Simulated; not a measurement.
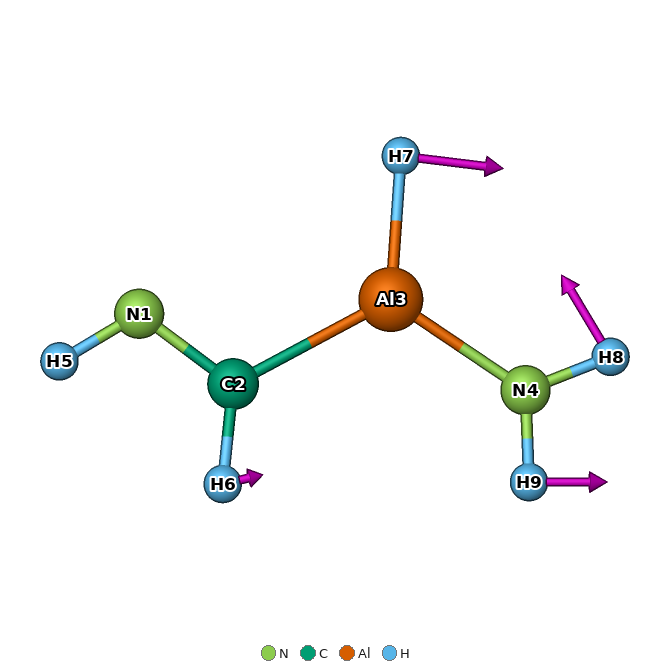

The arrows show one normal mode. Harmonic vibrations computed with RKS PBE0-D4/def2-TZVP at a stationary point of the same level.

Question: What kind of motion is it?

Answer: Mostly angle bending.

Question: At what wavenumber does it lie?

Answer: 545 cm⁻¹; it is mode 7 of 21 counted from the lowest.

Run time: the PBE0-D4/def2-TZVP vibrational analysis behind this (9 atoms in its input) took 90 s of wall time on 2 threads of Arm Neoverse V2. The host was shared, so the time is rough. The program was a development build.
